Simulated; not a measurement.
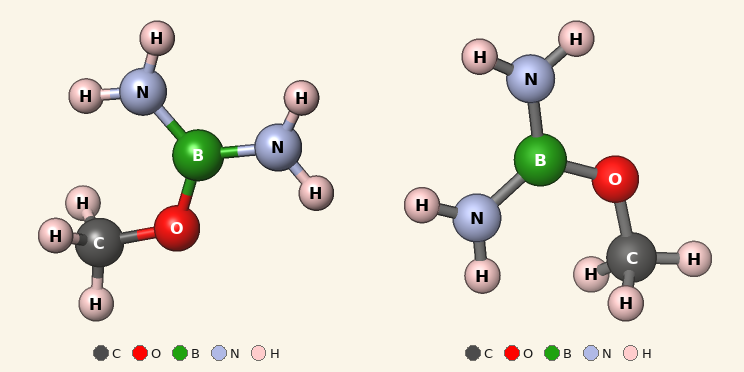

Two views of one molecule.

The geometry was computed by an optimisation with PBE0-D4/def2-TZVP.

What does the picture show?

The molecule is CH7BN2O. As SMILES it reads `COB(N)N`. It has no ring. This geometry has Cs symmetry. Coordination: 1 C tetrahedral; 1 O bent; 1 B trigonal planar; 2 N trigonal planar.

More results for the same structure follow; atom numbers are the same in all pictures, views and colours differ.

### Geometry

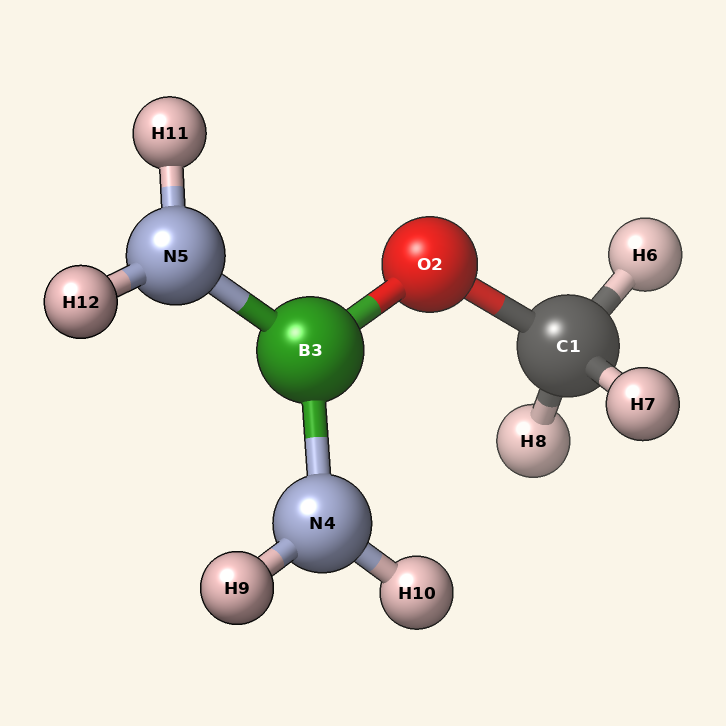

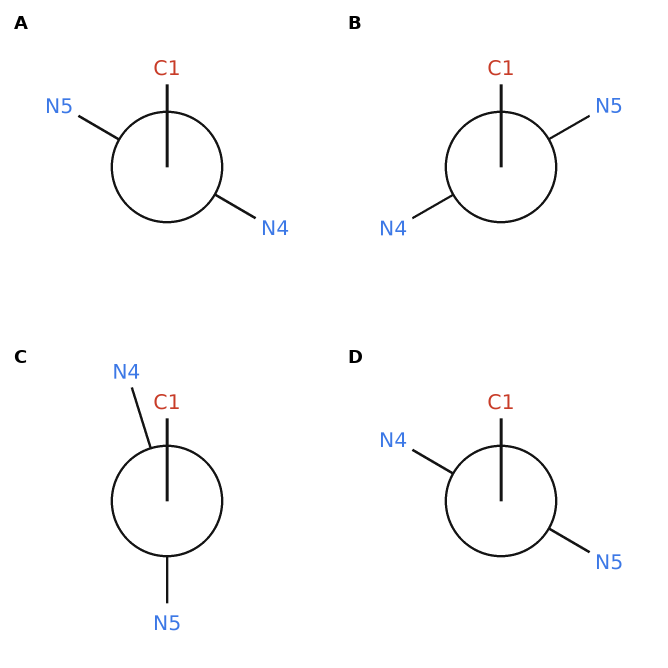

Depth is shown by fading: the farther an atom, the more it takes the colour of the background. Bonds that would overlap in a projection are set slightly apart.

> Which Newman projection shows the view along O2–B3, with O2 in front?

C. The torsion angle C1–O2–B3–N4 is 0°, synperiplanar (eclipsed).

### Thermal motion

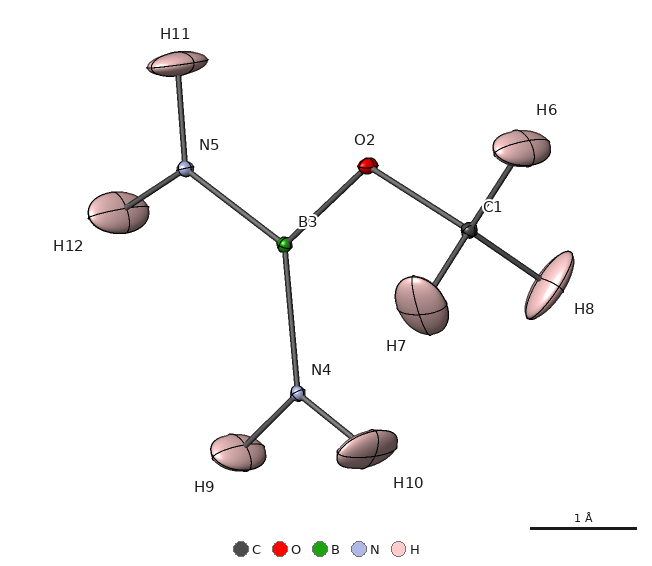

Displacement ellipsoids at the 50 % level, from the internal vibrations of the free molecule (harmonic, no overall translation or rotation; no half-axis is drawn under 0.075 Å). Vibrations computed with RKS PBE0-D4/def2-TZVP. Temperature: 100 K.

List U_eq and the three principal root-mean-square amplitudes for each kind of atom.

| atom | U_eq (Å²) | rms amplitudes (Å) |
| --- | --- | --- |
| C1 | 0.0022 | 0.034, 0.048, 0.057 |
| O2 | 0.0027 | 0.029, 0.037, 0.078 |
| B3 | 0.0016 | 0.034, 0.037, 0.049 |
| N4 | 0.0016 | 0.033, 0.043, 0.044 |
| N5 | 0.0021 | 0.032, 0.036, 0.062 |
| H6 | 0.0270 | 0.084, 0.125, 0.241 |
| H7, H8 | 0.0305 | 0.081, 0.159, 0.244 |
| H9 | 0.0250 | 0.078, 0.133, 0.226 |
| H10 | 0.0307 | 0.074, 0.138, 0.260 |
| H11 | 0.0265 | 0.072, 0.139, 0.234 |
| H12 | 0.0310 | 0.074, 0.135, 0.264 |

### Electronic properties

Properties computed with RKS r2SCANh-D4/def2-TZVPP.

Computed properties:

- HOMO energy (Kohn–Sham orbital): −6.17 eV
- LUMO energy (Kohn–Sham orbital): 1.10 eV
- HOMO–LUMO gap: 7.26 eV
- dispersion correction: −5.0 kJ/mol

### Dipole moment

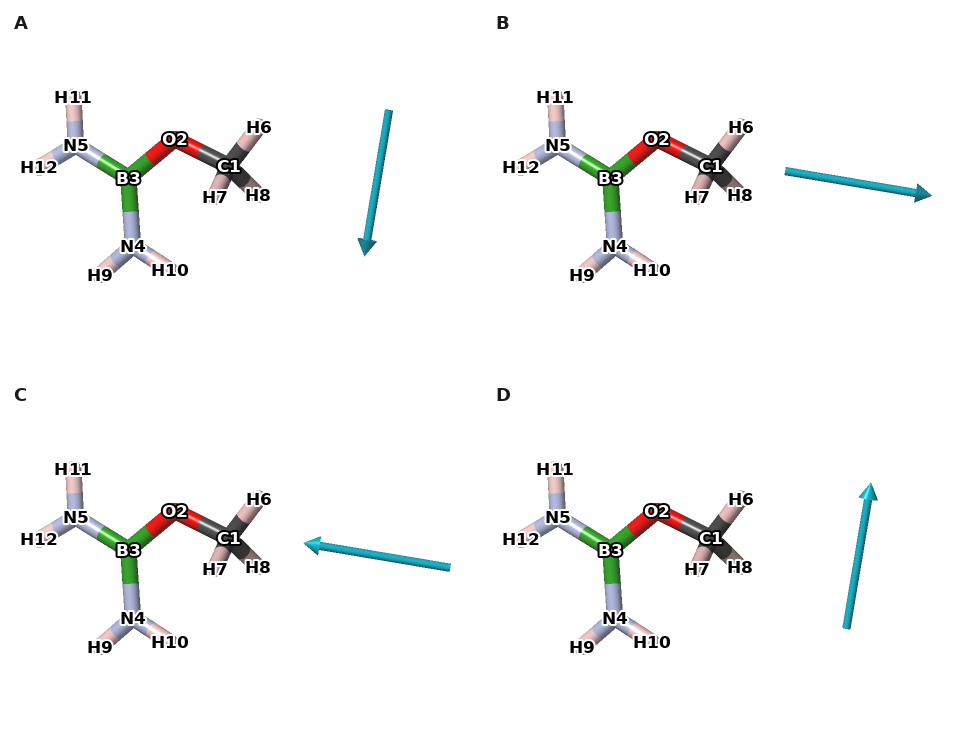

The same molecule four times, each with an arrow. Method: RKS PBE0-D4/def2-TZVP.

> Which arrow points along the dipole moment, from the negative to the positive end?

A. The dipole moment is 1.51 D; it points from the side of H6 to the side of H9 (the outermost atoms at the two ends).

Wall times with 12 atoms in the input: r2SCANh-D4/def2-TZVPP single point, 3.1 s; PBE0-D4/def2-TZVP relaxation, 20 s; PBE0-D4/def2-TZVP vibrational analysis, 1.8 min. They ran on 4 threads of Arm Neoverse V2. Launch command: `dft run in.yaml --threads 4 --pin off --events-out ev --progress --plain --max-ram 10444MiB`. Each time covers all that its run computed. The hosts were shared with other jobs. The program was a development build.
